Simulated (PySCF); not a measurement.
## NMR shielding calculation of C6H10O

C6H10O, computed with GIAO revPBE/Sadlej pVTZ NMR shielding, non-relativistic, gas phase (PySCF 2.14.0).

The geometry comes from this level: GFN2-xTB. It belongs to a series of runs on one base structure; here: revPBE/Sadlej pVTZ; conv 1e-11. Figures and captions count atoms from 1; the log counts them from 0 in places.

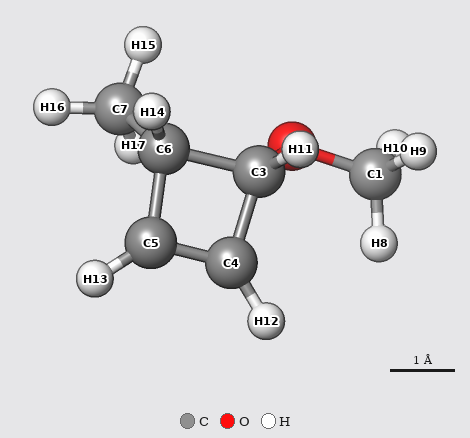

*The structure (ball-and-stick view, seen at a tilt; atoms are numbered from 1 in the order of the input).*

Bond lengths as drawn: C–C 1.33 to 1.56 Å, C–H 1.07 to 1.10 Å and C–O 1.40 Å.

## The input
```
{"job": {"kind": "nmr", "xc": "revPBE", "basis": "Sadlej pVTZ", "pop": false, "scf": {"conv": 1e-11}}, "charge": 0, "multiplicity": 1}
C      2.459310     0.175037     0.144392
O      1.127749     0.616021     0.212441
C      0.266084    -0.312437     0.813797
C     -0.156115    -1.531592     0.017980
C     -1.441204    -1.197150     0.017710
C     -1.241654     0.094740     0.768828
C     -1.555796     1.367385     0.003313
H      2.559591    -0.714940    -0.486947
H      2.852316    -0.055039     1.143401
H      3.032157     0.991677    -0.290987
H      0.626608    -0.561121     1.826073
H      0.403730    -2.363226    -0.369750
H     -2.334651    -1.658620    -0.362146
H     -1.712749     0.120139     1.755054
H     -1.194847     2.233128     0.551983
H     -2.630451     1.459660    -0.139300
H     -1.067075     1.348370    -0.966289
```

The first line tells a small driver script what to run in PySCF; the rest is the geometry in Å.

Run on 1 CPU thread, shared host.

Run as:
```bash
OMP_NUM_THREADS=1 python <driver script> task.json out
```

## The program's output
```
final grid: 132176 points
cycle   1  E = -309.6537173609  dE =  7.627e-01  |g| = 7.089e-01  |ddm| = 9.031e+01
cycle   2  E = -309.2922807517  dE =  3.614e-01  |g| = 1.467e+00  |ddm| = 2.113e+01
cycle   3  E = -309.7646348371  dE = -4.724e-01  |g| = 2.202e-01  |ddm| = 7.895e+00
cycle   4  E = -309.7745353808  dE = -9.901e-03  |g| = 7.572e-02  |ddm| = 3.293e+00
cycle   5  E = -309.7756958627  dE = -1.160e-03  |g| = 2.512e-02  |ddm| = 1.138e+00
cycle   6  E = -309.7758185065  dE = -1.226e-04  |g| = 1.289e-02  |ddm| = 3.005e-01
cycle   7  E = -309.7758598884  dE = -4.138e-05  |g| = 3.366e-03  |ddm| = 9.092e-02
cycle   8  E = -309.7758627168  dE = -2.828e-06  |g| = 7.417e-04  |ddm| = 3.114e-02
cycle   9  E = -309.7758628403  dE = -1.235e-07  |g| = 2.265e-04  |ddm| = 1.298e-02
cycle  10  E = -309.7758628539  dE = -1.363e-08  |g| = 3.915e-05  |ddm| = 2.552e-03
cycle  11  E = -309.7758628540  dE = -7.526e-11  |g| = 3.495e-05  |ddm| = 7.667e-04
cycle  12  E = -309.7758628543  dE = -3.084e-10  |g| = 2.925e-06  |ddm| = 3.775e-04
cycle  13  E = -309.7758628543  dE = -2.387e-12  |g| = 9.406e-07  |ddm| = 6.379e-05
converged SCF energy = -309.7758628543

GIAO shielding tensors (ppm)
atom      isotropic    diamagn.    paramagn.     s11        s22        s33       span
  0 C      135.846     162.128     -26.282     98.670    108.912    199.957    101.287
  1 O      283.004     319.746     -36.743    250.448    280.223    318.340     67.893
  2 C      109.167     228.834    -119.667     83.112     92.940    151.448     68.336
  3 C       54.830     252.596    -197.766    -34.615     39.907    159.198    193.813
  4 C       45.011     251.196    -206.186    -50.236     31.545    153.723    203.958
  5 C      144.262     212.120     -67.859    130.376    147.786    154.624     24.248
  6 C      176.276     180.474      -4.197    161.391    169.141    198.297     36.906
  7 H       28.316      23.645       4.671     24.295     26.401     34.252      9.957
  8 H       28.472      18.422      10.050     24.589     26.516     34.310      9.720
  9 H       28.131      27.665       0.466     24.656     25.894     33.844      9.188
 10 H       27.266      24.944       2.322     24.594     26.515     30.687      6.093
 11 H       24.895      48.643     -23.748     23.360     25.326     25.999      2.639
 12 H       25.047      38.293     -13.246     23.361     24.980     26.801      3.440
 13 H       28.447      24.931       3.516     25.173     28.027     32.140      6.967
 14 H       30.649      27.458       3.191     27.159     28.607     36.181      9.022
 15 H       30.940      14.044      16.896     27.280     28.615     36.924      9.644
 16 H       31.138      26.483       4.655     27.560     30.883     34.971      7.411
```

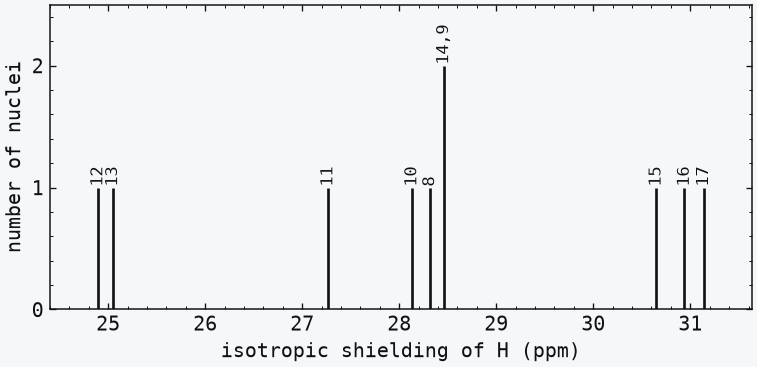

*Isotropic shieldings of the hydrogen nuclei in this fixed geometry, labelled by atom number; shielding grows to the right, so chemical shift grows to the left.*

The least shielded is H12 (24.9 ppm), the most shielded H17 (31.1 ppm).

## Results in brief

- outcome: converged
- total energy: −309.775863 hartree
- HOMO: −5.65 eV
- LUMO: −0.86 eV
- dipole moment: 0.89 D
- isotropic shielding, C: 45.0 to 176.3 ppm
- isotropic shielding, O: 283.0 ppm
- isotropic shielding, H: 24.9 to 31.1 ppm
- wall time: 87 s
- peak memory: 0.73 GiB

## Remarks

Settings noted for this run: revPBE/Sadlej pVTZ; conv 1e-11.

Hardware: one thread of Intel Xeon Platinum 8375C. The machine was shared with other jobs.
